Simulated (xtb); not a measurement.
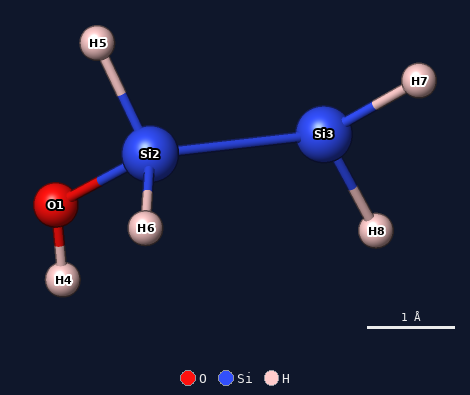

*The input geometry (ball-and-stick view, seen at a tilt; atoms are numbered from 1 in the order of the input).*

Bond lengths as drawn: H–O 0.95 Å, H–Si 1.46 to 1.48 Å, O–Si 1.64 Å and Si–Si 2.27 Å.

## Frequency calculation, with input and output: Si2H5O (part 1 of 2)

The run: frequency calculation of Si2H5O, multiplicity 2, SMILES O[SiH2][SiH2]. Method and program: GFN2-xTB (xtb 6.7.1 later snapshot).

The geometry was optimised with GFN2-xTB.

Output
```
* xtb version 6.7.1
   ID    Z sym.   atoms
    1    8 O      1
    2   14 Si     2, 3
    3    1 H      4-8

           -------------------------------------------------
          |                Calculation Setup                |
           -------------------------------------------------

          program call               : xtb start.xyz --raman --hess --ptb -I input.inp
          coordinate file            : start.xyz
          omp threads                :                     1

           -------------------------------------------------
          |                 G F N 2 - x T B                 |
           -------------------------------------------------

      * Hamiltonian:
        H0-scaling (s, p, d)           1.850000    2.230000    2.230000
        zeta-weighting                 0.500000
      * Dispersion:
        s8                             2.700000
        a1                             0.520000
        a2                             5.000000
        s9                             5.000000
      * Repulsion:
        kExp                           1.500000    1.000000
        rExp                           1.000000
      * Coulomb:
        alpha                          2.000000
        third order                    shell-resolved
        anisotropic                    true
        a3                             3.000000
        a5                             4.000000
        cn-shift                       1.200000
        cn-exp                         4.000000
        max-rad                        5.000000

          ...................................................
          :                      SETUP                      :
          :.................................................:
          :  # basis functions                  29          :
          :  # atomic orbitals                  27          :
          :  # shells                           13          :
          :  # electrons                        19          :
          :  max. iterations                   250          :
          :  Hamiltonian                  GFN2-xTB          :
          :  restarted?                      false          :
          :  GBSA solvation                  false          :
          :  PC potential                    false          :
          :  electronic temp.          300.0000000     K    :
          :  accuracy                    1.0000000          :
          :  -> integral cutoff          0.2500000E+02      :
          :  -> integral neglect         0.1000000E-07      :
          :  -> SCF convergence          0.1000000E-05 Eh   :
          :  -> wf. convergence          0.1000000E-03 e    :
          :  Broyden damping             0.4000000          :
          :  net charge                          0          :
          :  unpaired electrons                  1          :
          ...................................................

 iter      E             dE          RMSdq      gap      omega  full diag
   1    -10.0858633 -0.100859E+02  0.686E+00    2.53       0.0  T
   2    -10.1268155 -0.409522E-01  0.439E+00    2.22       1.0  T
   3    -10.1255177  0.129776E-02  0.233E+00    2.37       1.0  T
   4    -10.1294200 -0.390232E-02  0.145E+00    2.18       1.0  T
   5    -10.1316288 -0.220876E-02  0.523E-01    2.27       1.0  T
   6    -10.1316459 -0.171345E-04  0.221E-01    2.27       1.0  T
   7    -10.1316789 -0.329572E-04  0.498E-02    2.28       1.0  T
   8    -10.1316792 -0.352095E-06  0.389E-02    2.28       1.0  T
   9    -10.1316786  0.677650E-06  0.211E-02    2.28       1.7  T
  10    -10.1316797 -0.118252E-05  0.492E-03    2.28       7.2  T
  11    -10.1316798 -0.244692E-07  0.220E-03    2.28      16.1  T
  12    -10.1316798 -0.873329E-08  0.515E-04    2.28      68.6  T
  13    -10.1316798 -0.112657E-10  0.339E-04    2.28     104.3  T

   *** convergence criteria satisfied after 13 iterations ***

         #    Occupation            Energy/Eh            Energy/eV
      -------------------------------------------------------------
         1        2.0000           -0.7589204             -20.6513
       ...           ...                  ...                  ...
         4        2.0000           -0.5342059             -14.5365
         5        2.0000           -0.4719155             -12.8415
         6        2.0000           -0.4645176             -12.6402
         7        2.0000           -0.4206047             -11.4452
         8        2.0000           -0.4106521             -11.1744
         9        2.0000           -0.3693640             -10.0509
        10        1.0000           -0.2787741              -7.5858 (HOMO)
        11                         -0.1949253              -5.3042 (LUMO)
        12                         -0.1652151              -4.4957
        13                         -0.1560393              -4.2460
        14                         -0.1352448              -3.6802
        15                         -0.1277430              -3.4761
       ...                                ...                  ...
        27                          0.8890952              24.1935
      -------------------------------------------------------------
                  HL-Gap            0.0838488 Eh            2.2816 eV
             Fermi-level           -0.2804594 Eh           -7.6317 eV

 SCC (total)                   0 d,  0 h,  0 min,  0.004 sec
 SCC setup                      ...        0 min,  0.000 sec (  1.479%)
 Dispersion                     ...        0 min,  0.000 sec (  0.622%)
 classical contributions        ...        0 min,  0.000 sec (  0.158%)
 integral evaluation            ...        0 min,  0.001 sec ( 12.934%)
 iterations                     ...        0 min,  0.003 sec ( 61.949%)
 molecular gradient             ...        0 min,  0.001 sec ( 20.816%)
 printout                       ...        0 min,  0.000 sec (  1.715%)

         :::::::::::::::::::::::::::::::::::::::::::::::::::::
         ::                     SUMMARY                     ::
         :::::::::::::::::::::::::::::::::::::::::::::::::::::
         :: total energy             -10.056041005511 Eh    ::
         :: gradient norm              0.000025494455 Eh/a0 ::
         :: HOMO-LUMO gap              2.281640815305 eV    ::
         ::.................................................::
         :: SCC energy               -10.131677230193 Eh    ::
         :: -> isotropic ES            0.040490803357 Eh    ::
         :: -> anisotropic ES         -0.000263864804 Eh    ::
         :: -> anisotropic XC          0.001083135681 Eh    ::
         :: -> dispersion             -0.004607528004 Eh    ::
         :: repulsion energy           0.075636224682 Eh    ::
         :: add. restraining           0.000000000000 Eh    ::
         :: total charge              -0.000000000000 e     ::
         :::::::::::::::::::::::::::::::::::::::::::::::::::::

           -------------------------------------------------
          |                Numerical Hessian                |
           -------------------------------------------------
step length          :   0.00500
SCC accuracy         :   0.30000
Hessian scale factor :   1.00000
frozen atoms in %    :   0.00000    0
RMS gradient         :   0.00003
estimated CPU  time      0.00 min
Hessian matrix computed using GFN2-xTB.

           -------------------------------------------------
          |                      P T B                      |
           -------------------------------------------------

                              @@@ @

Calculating vibrational intensities using PTB ...
estimated CPU  time      0.01 min
... done.

writing file <hessian>, containing the non-mass-weighted Hessian matrix in atomic units (Eₕ/Bohr²).

 projected vibrational frequencies (cm⁻¹)
eigval :       -0.00    -0.00    -0.00    -0.00     0.00     0.00
eigval :       98.37   184.69   231.59   364.63   392.70   444.88
eigval :      513.30   609.80   733.88   785.88   804.31   829.72
eigval :      866.10  2101.82  2177.12  2233.88  2252.76  3702.68
           -------------------------------------------------
          |                Property Printout                |
           -------------------------------------------------

    * Orbital Energies and Occupations

         #    Occupation            Energy/Eh            Energy/eV
      -------------------------------------------------------------
         1        2.0000           -0.7589200             -20.6513
         2        2.0000           -0.6698082             -18.2264
         3        2.0000           -0.6182242             -16.8227
         4        2.0000           -0.5342063             -14.5365
         5        2.0000           -0.4719158             -12.8415
         6        2.0000           -0.4645177             -12.6402
         7        2.0000           -0.4206050             -11.4452
         8        2.0000           -0.4106516             -11.1744
         9        2.0000           -0.3693637             -10.0509
        10        1.0000           -0.2787746              -7.5858 (HOMO)
        11                         -0.1949252              -5.3042 (LUMO)
        12                         -0.1652149              -4.4957
        13                         -0.1560386              -4.2460
        14                         -0.1352449              -3.6802
        15                         -0.1277434              -3.4761
        16                         -0.0872768              -2.3749
        17                         -0.0625719              -1.7027
        18                         -0.0376140              -1.0235
        19                          0.0220392               0.5997
        20                          0.0588295               1.6008
        21                          0.1652615               4.4970
       ...                                ...                  ...
        27                          0.8890959              24.1935
      -------------------------------------------------------------
                  HL-Gap            0.0838495 Eh            2.2817 eV
             Fermi-level           -0.2804595 Eh           -7.6317 eV

     #   Z          covCN         q      C6AA      α(0)
     1   8          1.576    -0.511    23.191     6.498
     2  14          3.559     0.417   100.925    19.339
     3  14          2.788     0.260   185.318    29.888
Molecule has no symmetry elements
It seems to be the C1 point group
     4   1          0.809     0.278     0.791     1.396
     5   1          0.919    -0.116     6.149     3.878
     6   1          0.914    -0.119     6.291     3.923
     7   1          0.918    -0.113     6.053     3.848
     8   1          0.916    -0.096     5.417     3.640

 Mol. C6AA /au·bohr⁶  :       1492.472222
 Mol. C8AA /au·bohr⁸  :      65623.347480
 Mol. α(0) /au        :         72.411421

Wiberg/Mayer (AO) data.
largest (>0.10) Wiberg bond orders for each atom

 ---------------------------------------------------------------------------
     #   Z sym  total        # sym  WBO       # sym  WBO       # sym  WBO
```

The xtb run behind this (8 atoms in its input) took 0.94 s (wall time) on one thread of Arm Neoverse V1. The command was `xtb start.xyz --raman --hess --ptb -I input.inp > start.out`. The host was shared, so the time is rough.
